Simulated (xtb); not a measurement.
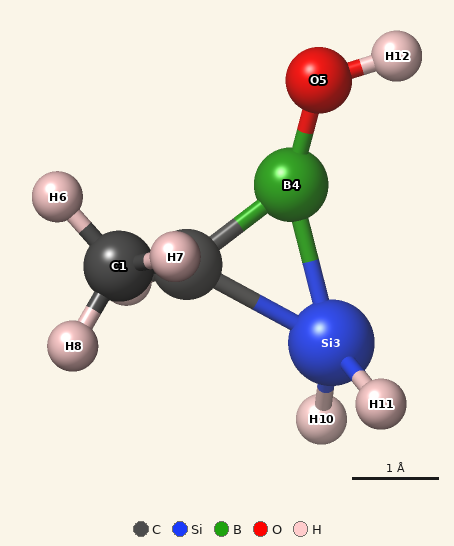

Figure 1. The structure (ball-and-stick view, seen at a tilt; atoms are numbered from 1 in the order of the input).

# Energy and gradient calculation, with input and output: C2H7BOSi

System: C2H7BOSi.
Method: GFN-FF (xtb 6.7.1).

Input (mol.json):
```
{"schema_name": "qcschema_molecule", "schema_version": 2, "symbols": ["C", "C", "Si", "B", "O", "H", "H", "H", "H", "H", "H", "H"], "geometry": [-2.50776483, 1.70889256, -0.19735355, -0.58995927, -0.34424385, -0.76883507, 1.20055812, -2.44524135, 1.70615435, 2.30626523, 0.13478661, -0.59997482, 3.82604912, 2.08191316, -1.07238745, -2.77520265, 2.94512872, -1.82545087, -1.87052462, 2.86566762, 1.3796059, -4.33556463, 0.89741204, 0.29827248, -1.33122324, -1.69538858, -2.41866803, 0.73634501, -5.12091969, 1.23357353, 0.72353456, -1.87804951, 4.36992174, 5.50428087, 2.09690436, -0.39074434], "molecular_charge": 0, "molecular_multiplicity": 1}
```

Machine: 1 thread of Intel Xeon (Sapphire Rapids), 64 GiB of memory available, shared host.

Launch command:
```bash
xtb mol.json --grad --cma --wbo --gfnff | tee run.log
```

Log:
```
* xtb version 6.7.1
   ID    Z sym.   atoms
    1    6 C      1, 2
    2   14 Si     3
    3    5 B      4
    4    8 O      5
    5    1 H      6-12

           -------------------------------------------------
          |                Calculation Setup                |
           -------------------------------------------------

          program call               : xtb mol.json --grad --cma --wbo --gfnff
          coordinate file            : mol.json
          omp threads                :                     1

          ==================== Thresholds ====================
          CN  :   150.00000
          rep :   500.00000
          disp:  2500.00000
          HB1 :   250.00000
          HB2 :   450.00000

          Pauling EN used:
          Z : 1  EN :  2.20
          Z : 5  EN :  2.04
          Z : 6  EN :  2.55
          Z : 8  EN :  3.44
          Z :14  EN :  1.90
          electric field strengths (au): 0.000

           -------------------------------------------------
          |           Force Field Initialization            |
           -------------------------------------------------

          distances ...
          ----------------------------------------
          generating topology and atomic info file ...
          pair mat ...
          computing topology distances matrix with Floyd-Warshall algo ...
          making topology EEQ charges ...
          #fragments for EEQ constrain: 1
          ----------------------------------------
          generating topology and atomic info file ...
          pair mat ...
          computing topology distances matrix with Floyd-Warshall algo ...
          making topology EEQ charges ...
          #fragments for EEQ constrain: 1
          rings ...
          # BATM   72
          # H in HB   3

  atom   neighbors  erfCN metchar sp-hybrid imet pi  qest     coordinates
    1  C       4    3.49   0.00         3    0    0  -0.057    2.102043   -1.724805    0.187232
    2  C       4    3.45   0.00         3    0    0  -0.027    0.067851   -0.221089   -1.162153
    3  Si      4    3.45   0.04         3    0    0   0.075   -1.610210    2.840358    0.085793
    4  B       3    2.77   0.01         2    0    1   0.053   -2.786335   -0.540881   -0.531714
    5  O       2    1.92   0.00         3    0    1  -0.433   -4.260546   -2.458642    0.156120
    6  H       1    0.97   0.00         0    0    0   0.038    2.293140   -3.608567   -0.628505
    7  H       1    0.97   0.00         0    0    0   0.038    1.631868   -1.940353    2.178081
    8  H       1    0.97   0.00         0    0    0   0.038    3.929166   -0.781602    0.056889
    9  H       1    0.94   0.02         0    0    0   0.037    0.628567    0.126328   -3.321299
   10  H       1    0.96   0.01         0    0    0   0.010   -1.287822    4.923691   -1.690122
   11  H       1    0.96   0.01         0    0    0   0.010   -0.910690    3.672755    2.627977
   12  H       1    0.97   0.00         0    0    0   0.220   -5.880352   -2.125569    0.895454

          #atoms :   12
          #bonds :   12
          #angl  :   22
          #tors  :   30
          #nmol  :   1
          #optfrag :   1
           -------------------------------------------------
          |                   G F N - F F                   |
          |          A general generic force-field          |
          |                  Version 1.0.3                  |
           -------------------------------------------------
          Number of HB bonds (bound hydrogen)     0
          Number of HB bonds (unbound hydrogen)   18
          Number of XB bonds                      0

 E+G (total)                   0 d,  0 h,  0 min,  0.000 sec
 distance/D3 list               ...        0 min,  0.000 sec (  0.839%)
 non bonded repulsion           ...        0 min,  0.000 sec ( 13.302%)
 dCN                            ...        0 min,  0.000 sec (  4.310%)
 EEQ energy and q               ...        0 min,  0.000 sec (  8.753%)
 D3                             ...        0 min,  0.000 sec ( 11.813%)
 EEQ gradient                   ...        0 min,  0.000 sec (  2.023%)
 bonds                          ...        0 min,  0.000 sec ( 20.335%)
 bend and torsion               ...        0 min,  0.000 sec ( 13.872%)
 bonded ATM                     ...        0 min,  0.000 sec (  7.114%)
 HB/XB (incl list setup)        ...        0 min,  0.000 sec ( 12.214%)

         :::::::::::::::::::::::::::::::::::::::::::::::::::::
         ::                     SUMMARY                     ::
         :::::::::::::::::::::::::::::::::::::::::::::::::::::
         :: total energy              -1.586377506846 Eh    ::
         :: gradient norm              0.092479616255 Eh/a0 ::
         ::.................................................::
         :: bond energy               -1.619101178626 Eh    ::
         :: angle energy               0.025232401321 Eh    ::
         :: torsion energy             0.006486368589 Eh    ::
         :: repulsion energy           0.070316044472 Eh    ::
         :: electrostat energy        -0.063448091672 Eh    ::
         :: dispersion energy         -0.005551538839 Eh    ::
         :: HB energy                 -0.000000000619 Eh    ::
         :: XB energy                  0.000000000000 Eh    ::
         :: bonded atm energy         -0.000311511471 Eh    ::
         :: external energy            0.000000000000 Eh    ::
         :: add. restraining           0.000000000000 Eh    ::
         :: total charge              -0.000000000000 e     ::
         :::::::::::::::::::::::::::::::::::::::::::::::::::::

           -------------------------------------------------
          |                Property Printout                |
           -------------------------------------------------

molecular dipole:
                 x           y           z       tot (Debye)
 q only:        0.322       0.602       0.111       1.757

           -------------------------------------------------
          | TOTAL ENERGY               -1.586377506846 Eh   |
          | GRADIENT NORM               0.092479616255 Eh/α |
           -------------------------------------------------
########################################################################
[WARNING] Runtime exception occurred
-1- gfnff_setup: Could not read topology file.
########################################################################

------------------------------------------------------------------------
------------------------------------------------------------------------
 total:
 *  cpu-time:     0 d,  0 h,  0 min,  0.002 sec
 * ratio c/w:     1.000 speedup
 SCF:
 *  cpu-time:     0 d,  0 h,  0 min,  0.000 sec
 * ratio c/w:     0.998 speedup
```

Summary:

| quantity | value |
| --- | --- |
| outcome | converged |
| total energy | −1.586378 hartree |
| dispersion energy | −0.005552 hartree |
| largest force | 2.931 eV/Å |
| dipole moment | 1.76 D |
| peak memory | 0.068 GiB |
